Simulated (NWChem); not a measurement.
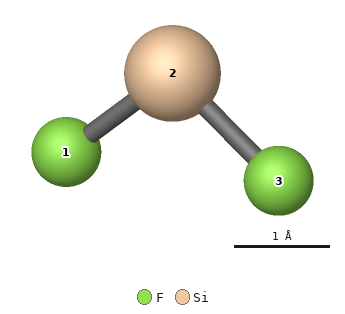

**Figure 1.** The input geometry (ball-and-stick view, seen at a tilt; atoms are numbered from 1 in the order of the input).

Single-point calculation, with input and output: SiF2

The run: single-point calculation of SiF2. Method and program: MP2/STO-3G, RHF (NWChem 7.3.0).

## Output
```
Northwest Computational Chemistry Package (NWChem) 7.3.0
             --------------------------------------------------------

           Job information
           ---------------

    nwchem branch   = 7.3.0
    use scalapack   = T
    input           = nw.nw
    prefix          = nw.
    data base       = ./nw.db
    status          = startup
    nproc           =        1

           Memory information
           ------------------

    heap     =     72089596 doubles =      550.0 Mbytes
    stack    =     72089601 doubles =      550.0 Mbytes
    global   =    144179200 doubles =     1100.0 Mbytes (distinct from heap & stack)
    total    =    288358397 doubles =     2200.0 Mbytes
    verify   = yes
    hardfail = no

           Directory information
           ---------------------

  0 permanent = .
  0 scratch   = .

                                NWChem Input Module
                                -------------------

                             Geometry "geometry" -> ""
                             -------------------------

 Output coordinates in a.u. (scale by  1.000000000 to convert to a.u.)

  No.       Tag          Charge          X              Y              Z
 ---- ---------------- ---------- -------------- -------------- --------------
    1 F                    9.0000     0.70441431     1.44666094     5.51072484
    2 Si                  14.0000     2.99011365     1.79945391     7.46273634
    3 F                    9.0000     2.21619521    -0.20403373     9.59495212

      Atomic Mass
      -----------

      F                 18.998400
      Si                27.976930

 Effective nuclear repulsion energy (a.u.)     100.6583287073

            Nuclear Dipole moment (a.u.)
            ----------------------------
        X                 Y               Z
 ---------------- ---------------- ----------------
    68.1470767800    36.3759996300   240.4294014000

            XYZ format geometry
            -------------------
     3
 geometry
 F                     0.37276003     0.76554006     2.91615021
 Si                    1.58230012     0.95223007     3.94911029
 F                     1.17276008    -0.10797001     5.07743037

 ==============================================================================
                                internuclear distances
 ------------------------------------------------------------------------------
       center one      |      center two      | atomic units |       a.u.
 ------------------------------------------------------------------------------
    2 Si               |   1 F                |     3.02642  |     3.02642
    3 F                |   2 Si               |     3.02643  |     3.02643
 ------------------------------------------------------------------------------
                         number of included internuclear distances:          2
 ==============================================================================

 ==============================================================================
                                 internuclear angles
 ------------------------------------------------------------------------------
        center 1       |       center 2       |       center 3       |  degrees
 ------------------------------------------------------------------------------
    1 F                |   2 Si               |   3 F                |   100.61
 ------------------------------------------------------------------------------
                            number of included internuclear angles:          1
 ==============================================================================

 Summary of "ao basis" -> "" (spherical)
 ------------------------------------------------------------------------------
       Tag                 Description            Shells   Functions and Types
 ---------------- ------------------------------  ------  ---------------------
 *                           STO-3G                   on all atoms

                      Basis "ao basis" -> "ao basis" (spherical)
                      -----
  [basis functions not shown]

 Summary of "ao basis" -> "ao basis" (spherical)
 ------------------------------------------------------------------------------
       Tag                 Description            Shells   Functions and Types
 ---------------- ------------------------------  ------  ---------------------
 F                           STO-3G                  3        5   2s1p
 Si                          STO-3G                  5        9   3s2p

                                 NWChem SCF Module
                                 -----------------

  ao basis        = "ao basis"
  functions       =    19
  atoms           =     3
  closed shells   =    16
  open shells     =     0
  charge          =   0.00
  wavefunction    = RHF
  input vectors   = atomic
  output vectors  = ./nw.movecs
  use symmetry    = F
  symmetry adapt  = F

 Summary of "ao basis" -> "ao basis" (spherical)
 ------------------------------------------------------------------------------
       Tag                 Description            Shells   Functions and Types
 ---------------- ------------------------------  ------  ---------------------
 F                           STO-3G                  3        5   2s1p
 Si                          STO-3G                  5        9   3s2p

 Forming initial guess at       0.0s

      Superposition of Atomic Density Guess
      -------------------------------------

 Sum of atomic energies:        -481.45384127

      Non-variational initial energy
      ------------------------------

 Total energy =    -481.235127
 1-e energy   =    -878.625084
 2-e energy   =     296.731629
 HOMO         =      -0.128757
 LUMO         =       0.226904

 Starting SCF solution at       0.0s

 ----------------------------------------------
         Quadratically convergent ROHF

 Convergence threshold     :          1.000E-08
 Maximum no. of iterations :           80
 Final Fock-matrix accuracy:          1.000E-10
 ----------------------------------------------

              iter       energy          gnorm     gmax       time
             ----- ------------------- --------- --------- --------
                 1     -481.5987362732  7.94D-01  4.27D-01      0.0
                 2     -481.6817738030  1.06D-01  7.06D-02      0.1
                 3     -481.6838915330  5.06D-03  2.52D-03      0.1
                 4     -481.6838957284  6.45D-06  3.52D-06      0.2
                 5     -481.6838957284  1.76D-10  1.29D-10      0.2

       Final RHF  results
       ------------------

         Total SCF energy =   -481.683895728377
      One-electron energy =   -877.956354805459
      Two-electron energy =    295.614130369805
 Nuclear repulsion energy =    100.658328707277

        Time for solution =      0.2s

             Final eigenvalues
             -----------------

              1
    1  -67.9483
    2  -25.8120
    3  -25.8118
    4   -5.9516
    5   -3.9687
    6   -3.9687
    7   -3.9672
    8   -1.4470
    9   -1.4173
   10   -0.5979
   11   -0.4825
   12   -0.4671
   13   -0.4604
   14   -0.4061
   15   -0.4058
   16   -0.2516
   17    0.2501
   18    0.5204
   19    0.5774

 center of mass
 --------------
 x =   2.10903807 y =   1.12091775 z =   7.51462962

 moments of inertia (a.u.)
 ------------------
         206.834548046254          -5.335764897221         -56.431401155439
          -5.335764897221         218.005848761632          65.752263714438
         -56.431401155439          65.752263714438         107.668126051886

  Mulliken analysis of the total density
  --------------------------------------

    Atom       Charge   Shell Charges
 -----------   ------   -------------------------------------------------------
    1 F    9     9.36   2.00  1.96  5.40
    2 Si  14    13.29   2.00  2.00  5.89  1.72  1.68
    3 F    9     9.36   2.00  1.96  5.40

       Multipole analysis of the density wrt the origin
       ------------------------------------------------

     L   x y z        total         open         nuclear
     -   - - -        -----         ----         -------
     0   0 0 0     -0.000000      0.000000     32.000000

     1   1 0 0      0.276683      0.000000     68.147077
     1   0 1 0      0.213081      0.000000     36.376000
     1   0 0 1     -0.016298      0.000000    240.429401

     2   2 0 0    -13.061551      0.000000    173.840402
     2   1 1 0     -0.376798      0.000000     80.429835
     2   1 0 1      0.827833      0.000000    538.717100
     2   0 2 0    -12.958926      0.000000     64.542600
     2   0 1 1      3.150993      0.000000    242.134010
     2   0 0 2    -15.436367      0.000000   1881.574822

                   NWChem MP2 Semi-direct Energy/Gradient Module
                   ---------------------------------------------

  Basis functions       =     19
  Molecular orbitals    =     19
  Frozen core           =      7
  Frozen virtuals       =      0
  Active alpha occupied =      9
  Active beta occupied  =      9
  Active alpha virtual  =      3
  Active beta virtual   =      3
  Use MO symmetry       = F
  Use skeleton AO sym   = F

  AO/Fock/Back tols     =   1.0D-11  1.0D-11  1.0D-11

 GA uses MA = F    GA memory limited = T

 Available:
  local mem=  1.26D+08
 global mem=  1.44D+08
 local disk=  0.00D+00
   1 passes of   9:        2097152                        984                     17819.
   1 passes of   9: M    126155669           G      144178478           F     124058517.

 Semi-direct pass number   1 of   1  for RHF alpha+beta  at        0.2s
 Done moints_semi at        0.3s
 Done maket at        0.3s
 Done multipass loop at        0.3s

          -------------------------------------------
          SCF energy                -481.683895728377
          Correlation energy          -0.069888547587
          Singlet pairs               -0.047286051229
          Triplet pairs               -0.022602496358
          Total MP2 energy          -481.753784275965
          -------------------------------------------

          ---------------------------------------------------
                    Spin Component Scaled (SCS) MP2
          Same spin pairs                     -0.015068330906
          Same spin scaling factor             0.333333333333
          Opposite spin pairs                 -0.054820216682
          Opposite spin scaling fact.          1.200000000000
          SCS-MP2 correlation energy          -0.070807036987
          Total SCS-MP2 energy              -481.754702765364
          ---------------------------------------------------

 -----------------------
 Task  times  cpu:        0.2s     wall:        0.2s
 Total times  cpu:        0.3s     wall:        0.3s
```

This output came from the following input.

## The input
```
start nw
memory 2200 mb
charge 0

geometry units atomic noautosym nocenter noautoz
  F   0.70441431  1.44666094  5.51072484
  Si  2.99011365  1.79945391  7.46273634
  F   2.21619521 -0.20403373  9.59495212
end

basis spherical bse
  * library STO-3G
end

scf
  thresh 1e-08
  maxiter 80
  noprint "final vectors analysis"
end

mp2
  freeze core 7
  tight
end

task mp2 energy
```

Command:
```bash
nwchem nw.nw > nw.out
```

## Summary

- outcome: converged
- total energy: −481.753784 hartree
- SCF energy: −481.683896 hartree
- correlation energy: −0.069889 hartree
- basis functions: 19
- hardware: 1 thread of Intel Xeon (Granite Rapids), 16 GiB of memory available, shared host
- wall time: 0.81 s
- peak memory: 0.099 GiB
